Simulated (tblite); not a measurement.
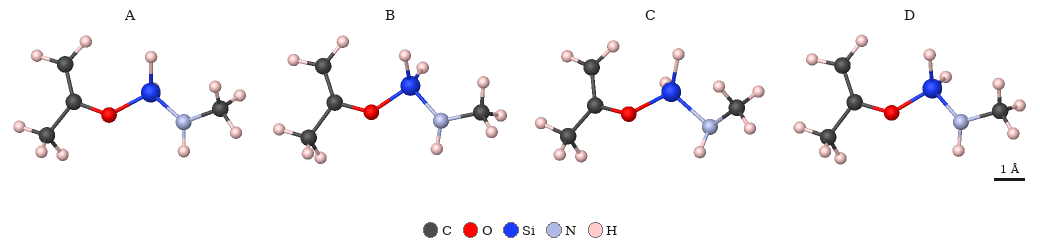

4 geometries from one relaxation of C₄H₁₁NOSi, in shuffled order. The picture is a ball-and-stick view, seen at a tilt.

Method: GFN2-xTB geometry optimisation, gas phase in tblite. 

Q: Order the frames from highest to lowest energy.

A: C, A, D, B. They are steps 0, 15, 42, 112, at +30.3 kcal/mol, +4.75 kcal/mol, +0.95 kcal/mol relative to the last. An H atom moves most after the best rigid fit: 0.88 Å. By element the largest moves are H 0.88 Å, N 0.72 Å, O 0.67 Å, C 0.38 Å, Si 0.29 Å. Some distances before and after: C–Si 2.874 → 3.174 Å, O–Si 1.745 → 1.625 Å, N–Si 1.786 → 1.709 Å, C–O 1.413 → 1.348 Å. Bond angles that change, for instance: C–O–Si 112.6° → 131.7°, Si–N–C 104.5° → 122.0°, C–C–O 113.1° → 124.1°. Among other motions, groups turn about C–O by about 45°, O–Si by about 40°. The energy falls by 30.3 kcal/mol in 112 geometry steps.

Timing: the GFN2-xTB geometry optimisation behind this (18 atoms in its input) took 1.3 s of wall time on one thread of Arm Neoverse N1, with a peak memory of 0.18 GiB. The host was shared, so the time is rough.
